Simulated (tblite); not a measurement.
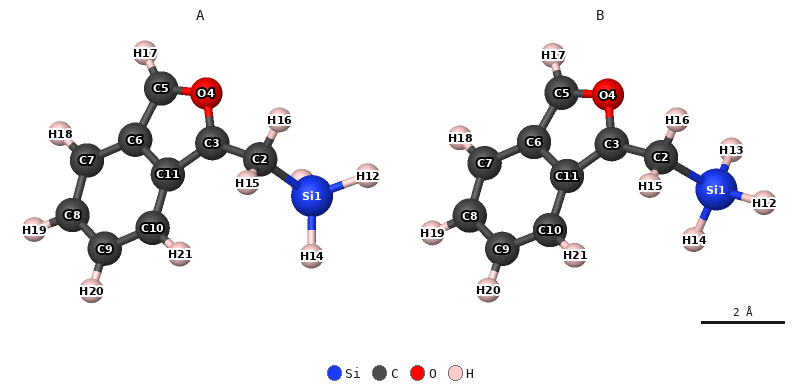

Two geometries of C$_{9}$H$_{10}$OSi, drawn at one scale. One is the start of a relaxation, the other its converged end. The picture is a ball-and-stick view, seen from a free direction.

Theory: GFN2-xTB geometry optimisation, gas phase (tblite). 

> Which one is relaxed?

Structure B is the relaxed one. After 128 geometry steps the energy has fallen by 0.559 eV. The largest move after the best rigid fit is that of H13, 1.08 Å. Largest moves by element: H 1.08 Å, Si 0.22 Å, C 0.18 Å, O 0.11 Å. Near-neighbour distances that change, for instance: Si1–C2 1.855 → 1.917 Å, C8–C9 1.360 → 1.419 Å, C6–C11 1.385 → 1.442 Å, C10–C11 1.366 → 1.411 Å. Bond angles that change, for instance: O4–C5–H17 129.6° → 117.4°, C6–C5–H17 124.0° → 132.6°, C2–Si1–H14 114.0° → 108.4°. Among other motions, torsion angles change about Si1–C2 by about 40°.

The GFN2-xTB geometry optimisation behind this (21 atoms in its input) took 1.2 s (wall time) on 2 threads of Intel Xeon Platinum 8375C, with a peak memory of 0.18 GiB. The host was shared, so the time is rough.
